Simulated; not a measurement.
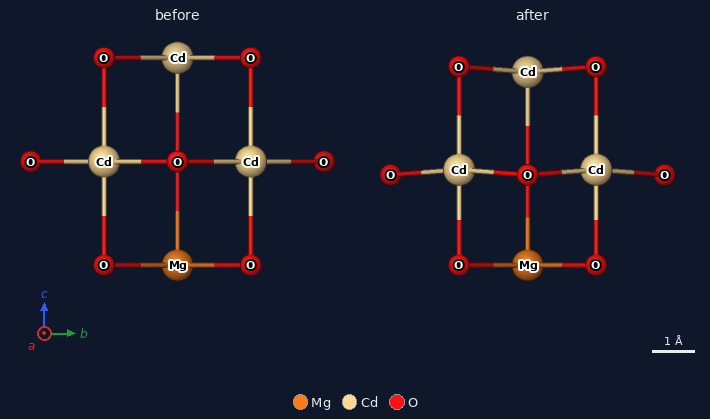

The structure of crystalline MgCd2O3 (a generated structure, set up in I4/mmm) (coarse preliminary run) before (left) and after (right) a relaxation, at one scale.

A ball-and-stick model of the atoms within 4.2 Å of the atom that moves most (axes of the conventional cell (2 times the calculation's cell)), seen along the a axis. Lengths and directions refer to the drawn axes.

The calculation used an electronic-structure code, DFT PBE, scalar-relativistic, plane waves, PAW.

Input
```yaml
crystal:
  lattice:
    - [-1.75787159, 1.75787159, 7.45801755]
    - [1.75787159, -1.75787159, 7.45801755]
    - [1.75787159, 1.75787159, -7.45801755]
  atoms:
    - { symbol: Mg, position: [0.5, 0.5, 0.0] }
    - { symbol: Cd, position: [0.83333333, 0.83333333, 0.0] }
    - { symbol: Cd, position: [0.16666667, 0.16666667, 0.0] }
    - { symbol: O, position: [0.0, 0.0, 0.0] }
    - { symbol: O, position: [0.66666667, 0.66666667, 0.0] }
    - { symbol: O, position: [0.33333333, 0.33333333, 0.0] }
basis:
  ecutwfc: 420
kpoints:
  mp_grid: { grid: [8, 8, 8] }
hamiltonian:
  xc: pbe
scf:
  occupations: { method: gaussian, width: 0.1 }
  lower_state_search: "off"
output:
  forces: true
  stress: true
  eigenvalues: true
relax:
  adjacent_minimum: "off"
  f_tol: 0.04
  max_steps: 70
  cell: { stress_tol: 0.4 }
```

Launched with:
```bash
dft run input.yaml --threads 1 --pin off --max-ram 2560MiB --backend cpu --events-out ev --progress --plain --runs-dir out
```

Question: Summarise the run.

Answer: The energy falls by 203 meV per atom in 5 accepted moves (7 points after the start). The largest force component goes from 0.52 to 0.0066 eV/Å. Pressure: −16.74 GPa at the start and 0.02 GPa at the end. The SCF was repeated twice at an unchanged geometry on a basis and grid sized afresh for the cell, which shifted the energy by 3.4 meV per atom at most. The largest moves relative to the cell, 0.15 Å, are those of O5 and O6. O5 goes along −c. Largest moves by element: O 0.15 Å, Cd 0.02 Å. Mg stays in place. The volume changes by −18.9 %, with a = b 3.516 → 3.285 Å (−6.6 %), c 14.916 → 13.847 Å (−7.2 %). Some distances before and after: Mg1–O5 2.486 → 2.163 Å, Cd3–O4 2.486 → 2.290 Å, Mg1–O4 2.486 → 2.323 Å, Cd2–O6 2.486 → 2.326 Å. Among the angles between lasting bonds that change: Cd3–O5–Cd3 180.0° → 173.7°, O5–Cd3–O5 180.0° → 173.7°, Cd2–O5–Cd3 90.0° → 86.9°. The space group stays I4/mmm (No. 139).

Cost: the PBE cell relaxation behind this (6 atoms in its input) needed 1.7 min of wall time on one thread of Intel Xeon at 2.7 GHz, with a peak memory of 0.49 GiB. The host was shared with other jobs. The program was a development build.
